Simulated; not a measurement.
# Run report: CH$_{6}$OSn, molecular dynamics (part 1 of 3)

CH$_{6}$OSn, computed with RKS PBE-D4/def2-SVP.

It belongs to a series of runs on one base structure; here: dynamics from the start. Figures and captions count atoms from 1; the log counts them from 0 in places.

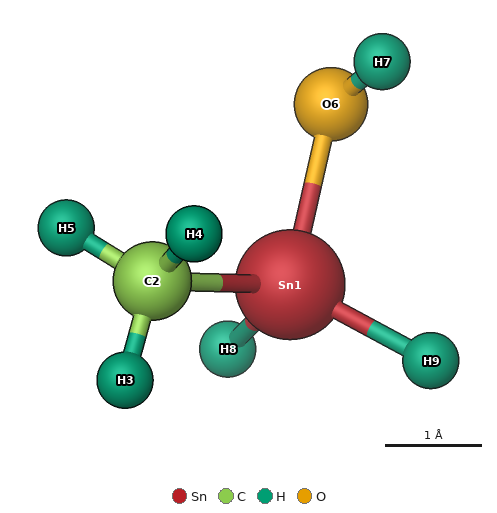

The starting structure (ball-and-stick view, seen at a tilt; atoms are numbered from 1 in the order of the input). Sticks mark near contacts. Bond lengths as drawn: C–H 1.11 Å, C–Sn 2.17 Å, H–O 0.98 Å, H–Sn 1.73 to 1.74 Å and O–Sn 2.02 Å.

**Key numbers**

- outcome: finished
- mean temperature over the second half: 702 K
- trajectory: 150 steps, 75 fs
- ensemble: nvt_nose_hoover
- temperature in the input: 700.0 K
- time step: 0.5 fs
- potential energy (last step): −9005.9699 eV
- mean-field energy (last step): −9005.8297 eV
- largest force (length of the vector) (last step): 2.782 eV/Å
- hardware: 1 thread of Arm Neoverse V2, 24 GiB of memory available, shared host
- wall time: 5.8 min
- peak memory: 0.11 GiB

So short a trajectory is not equilibrated.

**Input file**
```yaml
crystal:
  periodic: [false, false, false]
  atoms:
    - { symbol: Sn, position_ang: [-0.082386, -0.057649, -0.005463] }
    - { symbol: C, position_ang: [0.005936, -0.025717, 2.161414] }
    - { symbol: H, position_ang: [-1.02273, -0.034662, 2.573346] }
    - { symbol: H, position_ang: [0.553275, -0.912091, 2.53662] }
    - { symbol: H, position_ang: [0.524834, 0.893807, 2.493963] }
    - { symbol: O, position_ang: [1.782084, 0.093505, -0.771166] }
    - { symbol: H, position_ang: [2.274003, -0.73459, -0.614995] }
    - { symbol: H, position_ang: [-0.84272, 1.348839, -0.656512] }
    - { symbol: H, position_ang: [-0.818396, -1.523543, -0.586506] }
basis:
  gaussian: { orbitals: def2-SVP }
hamiltonian:
  xc: pbe
  dispersion: d4
md:
  timestep: 0.5
  n_steps: 150
  ensemble: nvt_nose_hoover
  temperature: 700.0
  initial_velocities: maxwell_boltzmann
  seed: 53484
  nose_hoover: { tau: 20.0, chain_length: 3 }
```

Launch command:
```bash
dft run input.yaml --threads 1 --pin off --max-ram 2048MiB --backend cpu --events-out ev --progress --plain --runs-dir out
```

**Log**
```
Engine: dft, aarch64-unknown-linux-gnu
Functional definition: PBE
  parameter kappa = 0.804
  parameter beta = 0.06672455060314922
  exchange = pbe_x(kappa = kappa, mu = beta*pi^2/3)
  correlation = pbe_c(beta = beta)
940 factors; their error is unknown
mean field evaluation 1: about -8993.8084 eV, gradient 7.6e1 eV
mean field evaluation 2: about -8893.3620 eV, gradient 1.9e2 eV
mean field evaluation 4: about -9005.5006 eV, gradient 2.0e1 eV
mean field evaluation 8: about -9006.4653 eV, gradient 9.3e-2 eV
mean field evaluation 16: about -9006.4447 eV, gradient 9.3e-6 eV
mean field -9006.44470831 eV, -330.9807382430 hartree, gradient 9.3e-6 eV, S^2 0.000000; 0 other end points of the search recorded, 0 dependent functions left out
the calculation of the forces begins
reference -9006.44474836 eV, -330.9807397149 hartree; 21, 21 occupied and 63, 63 virtual orbitals, 940 factors
md step     0: t =     0.00 fs  T =   700.0 K  F+E_penalty+E_count = -9006.58427828 eV  E_kin = 0.633374 eV  conserved = -9005.95090429 eV  (26 SCF iters)
these checks for a lower state are left out or cut short: starts, cluster_reference, orbital_swaps, neighbouring_geometries, increment
940 factors; their error is unknown
mean field -9006.42922672 eV, -330.9801693048 hartree, gradient 1.3e-5 eV, S^2 0.000000; 0 other end points of the search recorded, 0 dependent functions left out
the calculation of the forces begins
reference -9006.42926689 eV, -330.9801707812 hartree; 21, 21 occupied and 63, 63 virtual orbitals, 940 factors
md step     1: t =     0.50 fs  T =   683.3 K  F+E_penalty+E_count = -9006.56878533 eV  E_kin = 0.618283 eV  conserved = -9005.95050454 eV  (27 SCF iters, 3 dispersion substeps)
[... from here on the SCF iterations and repeated set-up lines of each step are left out, up to the last step ...]
md step     2: t =     1.00 fs  T =   637.9 K  F+E_penalty+E_count = -9006.52693080 eV  E_kin = 0.577203 eV  conserved = -9005.94975334 eV  (27 SCF iters, 3 dispersion substeps)
md step     3: t =     1.50 fs  T =   576.1 K  F+E_penalty+E_count = -9006.47005674 eV  E_kin = 0.521258 eV  conserved = -9005.94890861 eV  (27 SCF iters, 3 dispersion substeps)
md step     4: t =     2.00 fs  T =   512.0 K  F+E_penalty+E_count = -9006.41116538 eV  E_kin = 0.463256 eV  conserved = -9005.94820289 eV  (28 SCF iters, 3 dispersion substeps)
md step     5: t =     2.50 fs  T =   457.5 K  F+E_penalty+E_count = -9006.36118319 eV  E_kin = 0.413979 eV  conserved = -9005.94780678 eV  (28 SCF iters, 3 dispersion substeps)
md step     6: t =     3.00 fs  T =   419.4 K  F+E_penalty+E_count = -9006.32623197 eV  E_kin = 0.379490 eV  conserved = -9005.94779649 eV  (28 SCF iters, 3 dispersion substeps)
md step     7: t =     3.50 fs  T =   397.8 K  F+E_penalty+E_count = -9006.30644066 eV  E_kin = 0.359971 eV  conserved = -9005.94813238 eV  (28 SCF iters, 3 dispersion substeps)
md step     8: t =     4.00 fs  T =   387.2 K  F+E_penalty+E_count = -9006.29659199 eV  E_kin = 0.350365 eV  conserved = -9005.94866733 eV  (28 SCF iters, 3 dispersion substeps)
md step     9: t =     4.50 fs  T =   378.8 K  F+E_penalty+E_count = -9006.28848019 eV  E_kin = 0.342702 eV  conserved = -9005.94917480 eV  (28 SCF iters, 3 dispersion substeps)
md step    10: t =     5.00 fs  T =   364.3 K  F+E_penalty+E_count = -9006.27450954 eV  E_kin = 0.329636 eV  conserved = -9005.94939741 eV  (28 SCF iters, 3 dispersion substeps)
md step    11: t =     5.50 fs  T =   340.7 K  F+E_penalty+E_count = -9006.25165176 eV  E_kin = 0.308288 eV  conserved = -9005.94915484 eV  (28 SCF iters, 3 dispersion substeps)
md step    12: t =     6.00 fs  T =   312.4 K  F+E_penalty+E_count = -9006.22403069 eV  E_kin = 0.282688 eV  conserved = -9005.94850676 eV  (28 SCF iters, 3 dispersion substeps)
md step    13: t =     6.50 fs  T =   290.1 K  F+E_penalty+E_count = -9006.20173702 eV  E_kin = 0.262529 eV  conserved = -9005.94783639 eV  (28 SCF iters, 3 dispersion substeps)
md step    14: t =     7.00 fs  T =   284.6 K  F+E_penalty+E_count = -9006.19494441 eV  E_kin = 0.257539 eV  conserved = -9005.94763283 eV  (28 SCF iters, 3 dispersion substeps)
md step    15: t =     7.50 fs  T =   299.2 K  F+E_penalty+E_count = -9006.20668762 eV  E_kin = 0.270685 eV  conserved = -9005.94806583 eV  (28 SCF iters, 3 dispersion substeps)
md step    16: t =     8.00 fs  T =   326.9 K  F+E_penalty+E_count = -9006.23032969 eV  E_kin = 0.295751 eV  conserved = -9005.94883075 eV  (28 SCF iters, 3 dispersion substeps)
md step    17: t =     8.50 fs  T =   355.1 K  F+E_penalty+E_count = -9006.25390267 eV  E_kin = 0.321305 eV  conserved = -9005.94946331 eV  (28 SCF iters, 3 dispersion substeps)
md step    18: t =     9.00 fs  T =   372.6 K  F+E_penalty+E_count = -9006.26701088 eV  E_kin = 0.337181 eV  conserved = -9005.94971512 eV  (27 SCF iters, 3 dispersion substeps)
md step    19: t =     9.50 fs  T =   374.1 K  F+E_penalty+E_count = -9006.26487559 eV  E_kin = 0.338468 eV  conserved = -9005.94961940 eV  (27 SCF iters, 3 dispersion substeps)
md step    20: t =    10.00 fs  T =   359.9 K  F+E_penalty+E_count = -9006.24823867 eV  E_kin = 0.325617 eV  conserved = -9005.94933166 eV  (27 SCF iters, 3 dispersion substeps)
md step    21: t =    10.50 fs  T =   334.3 K  F+E_penalty+E_count = -9006.22119908 eV  E_kin = 0.302459 eV  conserved = -9005.94898341 eV  (28 SCF iters, 3 dispersion substeps)
md step    22: t =    11.00 fs  T =   303.1 K  F+E_penalty+E_count = -9006.18915183 eV  E_kin = 0.274220 eV  conserved = -9005.94864197 eV  (28 SCF iters, 3 dispersion substeps)
md step    23: t =    11.50 fs  T =   272.2 K  F+E_penalty+E_count = -9006.15756993 eV  E_kin = 0.246284 eV  conserved = -9005.94834288 eV  (28 SCF iters, 3 dispersion substeps)
md step    24: t =    12.00 fs  T =   246.9 K  F+E_penalty+E_count = -9006.13127307 eV  E_kin = 0.223428 eV  conserved = -9005.94813280 eV  (28 SCF iters, 3 dispersion substeps)
md step    25: t =    12.50 fs  T =   231.0 K  F+E_penalty+E_count = -9006.11360680 eV  E_kin = 0.208997 eV  conserved = -9005.94807833 eV  (29 SCF iters, 3 dispersion substeps)
md step    26: t =    13.00 fs  T =   225.4 K  F+E_penalty+E_count = -9006.10543388 eV  E_kin = 0.203920 eV  conserved = -9005.94822209 eV  (28 SCF iters, 3 dispersion substeps)
md step    27: t =    13.50 fs  T =   227.9 K  F+E_penalty+E_count = -9006.10459971 eV  E_kin = 0.206223 eV  conserved = -9005.94850709 eV  (28 SCF iters, 3 dispersion substeps)
md step    28: t =    14.00 fs  T =   234.3 K  F+E_penalty+E_count = -9006.10693631 eV  E_kin = 0.212024 eV  conserved = -9005.94873931 eV  (27 SCF iters, 3 dispersion substeps)
md step    29: t =    14.50 fs  T =   241.4 K  F+E_penalty+E_count = -9006.10922360 eV  E_kin = 0.218383 eV  conserved = -9005.94868001 eV  (27 SCF iters, 3 dispersion substeps)
md step    30: t =    15.00 fs  T =   250.4 K  F+E_penalty+E_count = -9006.11264120 eV  E_kin = 0.226566 eV  conserved = -9005.94827074 eV  (28 SCF iters, 3 dispersion substeps)
md step    31: t =    15.50 fs  T =   268.1 K  F+E_penalty+E_count = -9006.12338736 eV  E_kin = 0.242574 eV  conserved = -9005.94781412 eV  (28 SCF iters, 3 dispersion substeps)
md step    32: t =    16.00 fs  T =   301.4 K  F+E_penalty+E_count = -9006.14805402 eV  E_kin = 0.272748 eV  conserved = -9005.94780278 eV  (28 SCF iters, 3 dispersion substeps)
md step    33: t =    16.50 fs  T =   350.3 K  F+E_penalty+E_count = -9006.18641658 eV  E_kin = 0.316997 eV  conserved = -9005.94842575 eV  (27 SCF iters, 3 dispersion substeps)
md step    34: t =    17.00 fs  T =   404.5 K  F+E_penalty+E_count = -9006.22860894 eV  E_kin = 0.366043 eV  conserved = -9005.94932338 eV  (28 SCF iters, 3 dispersion substeps)
md step    35: t =    17.50 fs  T =   448.6 K  F+E_penalty+E_count = -9006.26016252 eV  E_kin = 0.405931 eV  conserved = -9005.94993323 eV  (28 SCF iters, 3 dispersion substeps)
md step    36: t =    18.00 fs  T =   470.6 K  F+E_penalty+E_count = -9006.27032093 eV  E_kin = 0.425845 eV  conserved = -9005.94996164 eV  (27 SCF iters, 3 dispersion substeps)
md step    37: t =    18.50 fs  T =   467.5 K  F+E_penalty+E_count = -9006.25688108 eV  E_kin = 0.422975 eV  conserved = -9005.94948466 eV  (27 SCF iters, 3 dispersion substeps)
md step    38: t =    19.00 fs  T =   444.7 K  F+E_penalty+E_count = -9006.22562244 eV  E_kin = 0.402339 eV  conserved = -9005.94875695 eV  (27 SCF iters, 3 dispersion substeps)
md step    39: t =    19.50 fs  T =   412.8 K  F+E_penalty+E_count = -9006.18672520 eV  E_kin = 0.373541 eV  conserved = -9005.94802684 eV  (28 SCF iters, 3 dispersion substeps)
md step    40: t =    20.00 fs  T =   383.6 K  F+E_penalty+E_count = -9006.15093050 eV  E_kin = 0.347063 eV  conserved = -9005.94746813 eV  (28 SCF iters, 3 dispersion substeps)
md step    41: t =    20.50 fs  T =   366.2 K  F+E_penalty+E_count = -9006.12666488 eV  E_kin = 0.331373 eV  conserved = -9005.94718349 eV  (28 SCF iters, 3 dispersion substeps)
md step    42: t =    21.00 fs  T =   365.9 K  F+E_penalty+E_count = -9006.11824000 eV  E_kin = 0.331036 eV  conserved = -9005.94721987 eV  (28 SCF iters, 3 dispersion substeps)
md step    43: t =    21.50 fs  T =   382.1 K  F+E_penalty+E_count = -9006.12500613 eV  E_kin = 0.345767 eV  conserved = -9005.94756087 eV  (27 SCF iters, 3 dispersion substeps)
md step    44: t =    22.00 fs  T =   409.5 K  F+E_penalty+E_count = -9006.14158980 eV  E_kin = 0.370568 eV  conserved = -9005.94810220 eV  (27 SCF iters, 3 dispersion substeps)
md step    45: t =    22.50 fs  T =   439.1 K  F+E_penalty+E_count = -9006.15957316 eV  E_kin = 0.397331 eV  conserved = -9005.94863187 eV  (27 SCF iters, 3 dispersion substeps)
md step    46: t =    23.00 fs  T =   462.1 K  F+E_penalty+E_count = -9006.17086606 eV  E_kin = 0.418155 eV  conserved = -9005.94885443 eV  (29 SCF iters, 3 dispersion substeps)
md step    47: t =    23.50 fs  T =   475.1 K  F+E_penalty+E_count = -9006.17227323 eV  E_kin = 0.429858 eV  conserved = -9005.94852041 eV  (28 SCF iters, 3 dispersion substeps)
md step    48: t =    24.00 fs  T =   483.5 K  F+E_penalty+E_count = -9006.16912510 eV  E_kin = 0.437521 eV  conserved = -9005.94768016 eV  (28 SCF iters, 3 dispersion substeps)
md step    49: t =    24.50 fs  T =   501.0 K  F+E_penalty+E_count = -9006.17415747 eV  E_kin = 0.453347 eV  conserved = -9005.94687008 eV  (28 SCF iters, 3 dispersion substeps)
md step    50: t =    25.00 fs  T =   540.2 K  F+E_penalty+E_count = -9006.19927073 eV  E_kin = 0.488761 eV  conserved = -9005.94682158 eV  (28 SCF iters, 3 dispersion substeps)
md step    51: t =    25.50 fs  T =   601.4 K  F+E_penalty+E_count = -9006.24473529 eV  E_kin = 0.544166 eV  conserved = -9005.94773651 eV  (29 SCF iters, 3 dispersion substeps)
md step    52: t =    26.00 fs  T =   669.6 K  F+E_penalty+E_count = -9006.29611579 eV  E_kin = 0.605875 eV  conserved = -9005.94899952 eV  (29 SCF iters, 3 dispersion substeps)
md step    53: t =    26.50 fs  T =   722.9 K  F+E_penalty+E_count = -9006.33301830 eV  E_kin = 0.654082 eV  conserved = -9005.94978241 eV  (27 SCF iters, 3 dispersion substeps)
md step    54: t =    27.00 fs  T =   745.6 K  F+E_penalty+E_count = -9006.34147164 eV  E_kin = 0.674631 eV  conserved = -9005.94974185 eV  (27 SCF iters, 3 dispersion substeps)
md step    55: t =    27.50 fs  T =   735.1 K  F+E_penalty+E_count = -9006.31985039 eV  E_kin = 0.665125 eV  conserved = -9005.94907486 eV  (27 SCF iters, 3 dispersion substeps)
md step    56: t =    28.00 fs  T =   699.9 K  F+E_penalty+E_count = -9006.27670627 eV  E_kin = 0.633322 eV  conserved = -9005.94817790 eV  (27 SCF iters, 3 dispersion substeps)
md step    57: t =    28.50 fs  T =   654.0 K  F+E_penalty+E_count = -9006.22502215 eV  E_kin = 0.591737 eV  conserved = -9005.94737568 eV  (27 SCF iters, 3 dispersion substeps)
md step    58: t =    29.00 fs  T =   610.7 K  F+E_penalty+E_count = -9006.17705535 eV  E_kin = 0.552532 eV  conserved = -9005.94684494 eV  (27 SCF iters, 3 dispersion substeps)
md step    59: t =    29.50 fs  T =   579.4 K  F+E_penalty+E_count = -9006.14124062 eV  E_kin = 0.524291 eV  conserved = -9005.94664856 eV  (27 SCF iters, 3 dispersion substeps)
md step    60: t =    30.00 fs  T =   564.3 K  F+E_penalty+E_count = -9006.12088823 eV  E_kin = 0.510588 eV  conserved = -9005.94678498 eV  (27 SCF iters, 3 dispersion substeps)
md step    61: t =    30.50 fs  T =   563.3 K  F+E_penalty+E_count = -9006.11402964 eV  E_kin = 0.509722 eV  conserved = -9005.94721139 eV  (27 SCF iters, 3 dispersion substeps)
md step    62: t =    31.00 fs  T =   569.6 K  F+E_penalty+E_count = -9006.11408603 eV  E_kin = 0.515360 eV  conserved = -9005.94782957 eV  (27 SCF iters, 3 dispersion substeps)
md step    63: t =    31.50 fs  T =   572.8 K  F+E_penalty+E_count = -9006.11157119 eV  E_kin = 0.518246 eV  conserved = -9005.94844094 eV  (29 SCF iters, 3 dispersion substeps)
md step    64: t =    32.00 fs  T =   563.2 K  F+E_penalty+E_count = -9006.09742367 eV  E_kin = 0.509577 eV  conserved = -9005.94872035 eV  (28 SCF iters, 3 dispersion substeps)
md step    65: t =    32.50 fs  T =   537.2 K  F+E_penalty+E_count = -9006.06814202 eV  E_kin = 0.486088 eV  conserved = -9005.94831879 eV  (28 SCF iters, 3 dispersion substeps)
md step    66: t =    33.00 fs  T =   502.7 K  F+E_penalty+E_count = -9006.03085986 eV  E_kin = 0.454891 eV  conserved = -9005.94718642 eV  (28 SCF iters, 3 dispersion substeps)
md step    67: t =    33.50 fs  T =   479.0 K  F+E_penalty+E_count = -9006.00351424 eV  E_kin = 0.433413 eV  conserved = -9005.94589812 eV  (28 SCF iters, 3 dispersion substeps)
md step    68: t =    34.00 fs  T =   487.0 K  F+E_penalty+E_count = -9006.00585625 eV  E_kin = 0.440683 eV  conserved = -9005.94540794 eV  (27 SCF iters, 3 dispersion substeps)
md step    69: t =    34.50 fs  T =   535.0 K  F+E_penalty+E_count = -9006.04541121 eV  E_kin = 0.484106 eV  conserved = -9005.94616586 eV  (27 SCF iters, 3 dispersion substeps)
md step    70: t =    35.00 fs  T =   611.3 K  F+E_penalty+E_count = -9006.11080042 eV  E_kin = 0.553079 eV  conserved = -9005.94766222 eV  (27 SCF iters, 3 dispersion substeps)
md step    71: t =    35.50 fs  T =   691.1 K  F+E_penalty+E_count = -9006.17879860 eV  E_kin = 0.625310 eV  conserved = -9005.94902000 eV  (27 SCF iters, 3 dispersion substeps)
md step    72: t =    36.00 fs  T =   750.5 K  F+E_penalty+E_count = -9006.22730263 eV  E_kin = 0.679027 eV  conserved = -9005.94972808 eV  (27 SCF iters, 3 dispersion substeps)
md step    73: t =    36.50 fs  T =   775.1 K  F+E_penalty+E_count = -9006.24367404 eV  E_kin = 0.701320 eV  conserved = -9005.94974481 eV  (27 SCF iters, 3 dispersion substeps)
md step    74: t =    37.00 fs  T =   762.5 K  F+E_penalty+E_count = -9006.22612924 eV  E_kin = 0.689923 eV  conserved = -9005.94924794 eV  (27 SCF iters, 3 dispersion substeps)
md step    75: t =    37.50 fs  T =   719.6 K  F+E_penalty+E_count = -9006.18135431 eV  E_kin = 0.651103 eV  conserved = -9005.94845378 eV  (27 SCF iters, 3 dispersion substeps)
md step    76: t =    38.00 fs  T =   659.1 K  F+E_penalty+E_count = -9006.12112801 eV  E_kin = 0.596361 eV  conserved = -9005.94756773 eV  (27 SCF iters, 3 dispersion substeps)
md step    77: t =    38.50 fs  T =   595.7 K  F+E_penalty+E_count = -9006.05895195 eV  E_kin = 0.539042 eV  conserved = -9005.94678205 eV  (27 SCF iters, 3 dispersion substeps)
md step    78: t =    39.00 fs  T =   542.8 K  F+E_penalty+E_count = -9006.00688539 eV  E_kin = 0.491147 eV  conserved = -9005.94626897 eV  (26 SCF iters, 3 dispersion substeps)
md step    79: t =    39.50 fs  T =   509.0 K  F+E_penalty+E_count = -9005.97275361 eV  E_kin = 0.460520 eV  conserved = -9005.94615970 eV  (27 SCF iters, 3 dispersion substeps)
md step    80: t =    40.00 fs  T =   496.1 K  F+E_penalty+E_count = -9005.95814369 eV  E_kin = 0.448874 eV  conserved = -9005.94648989 eV  (27 SCF iters, 3 dispersion substeps)
md step    81: t =    40.50 fs  T =   498.9 K  F+E_penalty+E_count = -9005.95800674 eV  E_kin = 0.451422 eV  conserved = -9005.94712818 eV  (27 SCF iters, 3 dispersion substeps)
```
